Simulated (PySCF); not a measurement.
**C5H11NOSi2 (SMILES Cc1ccoc1N([SiH3])[SiH3]): density, localisation and related maps**

```yaml
atoms:
  - { symbol: C, position_ang: [1.6665, -1.6594, -0.1582] }
  - { symbol: C, position_ang: [1.3537, -0.2164, 0.0536] }
  - { symbol: C, position_ang: [2.3278, 0.8026, 0.2670] }
  - { symbol: C, position_ang: [1.6615, 1.9765, 0.3742] }
  - { symbol: O, position_ang: [0.3283, 1.7608, 0.2488] }
  - { symbol: C, position_ang: [0.1478, 0.4337, 0.0582] }
  - { symbol: N, position_ang: [-1.1621, 0.0582, -0.1132] }
  - { symbol: Si, position_ang: [-2.1826, 1.4344, -0.5028] }
  - { symbol: Si, position_ang: [-1.7288, -1.5429, 0.2707] }
  - { symbol: H, position_ang: [0.8818, -2.1474, -0.7303] }
  - { symbol: H, position_ang: [2.6055, -1.7519, -0.7014] }
  - { symbol: H, position_ang: [1.7752, -2.1833, 0.7923] }
  - { symbol: H, position_ang: [3.3877, 0.6569, 0.3235] }
  - { symbol: H, position_ang: [1.9821, 2.9870, 0.5263] }
  - { symbol: H, position_ang: [-3.4625, 0.8314, -0.8659] }
  - { symbol: H, position_ang: [-1.5857, 2.1244, -1.6428] }
  - { symbol: H, position_ang: [-2.3266, 2.3026, 0.6641] }
  - { symbol: H, position_ang: [-1.6319, -2.3968, -0.9196] }
  - { symbol: H, position_ang: [-3.1230, -1.4010, 0.6806] }
  - { symbol: H, position_ang: [-0.9199, -2.0588, 1.3720] }
```

Geometry: GFN2-xTB.

Theory: PySCF 2.14.0, PBE0/pcSseg-1, SCF density, gas phase, non-relativistic.

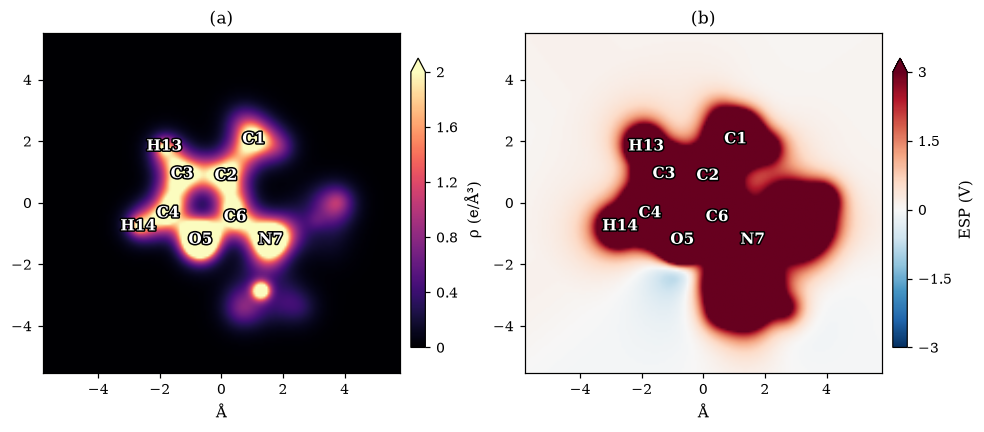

Figure 1. (a) electron density; (b) electrostatic potential on the plane of atoms O5, C6 and N7.

Interpret the plot.

Atoms in the plane: C, O, N and H.
C–O (1.35 Å): ρ is about 2.4 e/Å³ halfway, with its minimum of 2 e/Å³ about 0.5 Å from C.
C–C (1.35 Å): ρ is about 2.2 e/Å³ halfway.
C–N (1.37 Å): ρ at the midpoint is about 2.2 e/Å³.
C–H (1.07 Å): ρ at the midpoint is about 2.1 e/Å³.
C–C (1.43 Å): the density is about 1.9 e/Å³ at the midpoint.
In this plane, outside the dense part of the molecule, the potential is most negative (−0.8 V) near O5.

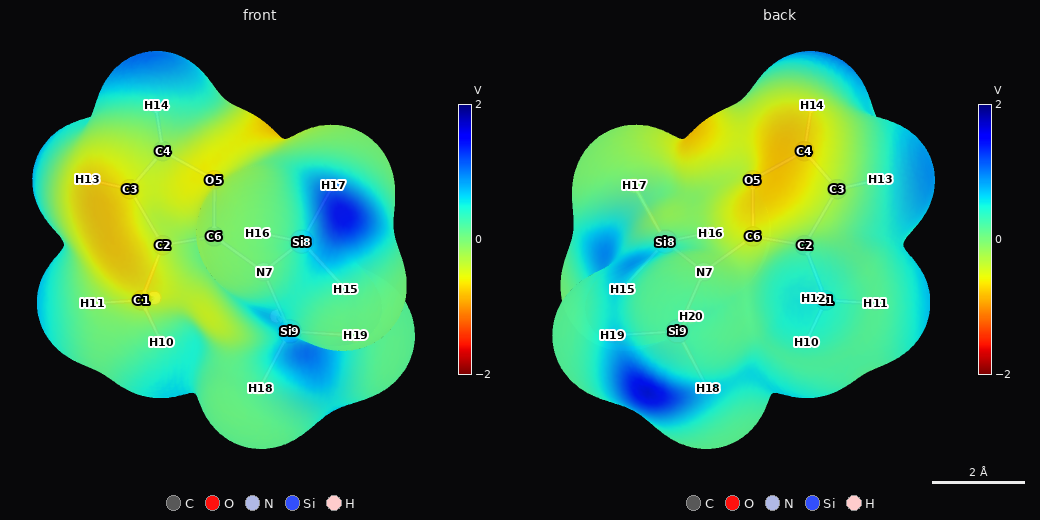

Figure 2. The electrostatic potential painted on the density surface at 0.002 e/bohr³, seen from the front and from behind; red is negative and blue positive.

Which sites attract a positive test charge, and which a negative one?

A positive charge is drawn to the negative regions and a negative charge to the positive ones. The most negative region (about −0.8 V) lies over C2, C3, C4 and O5, the most positive (about +1.5 V) over Si8 and Si9.

Cost: the PBE0/pcSseg-1 NMR shielding run behind this (20 atoms in its input) took 1.7 min of wall time on one thread of Arm Neoverse N1, with a peak memory of 1.1 GiB. The host was shared with other jobs.
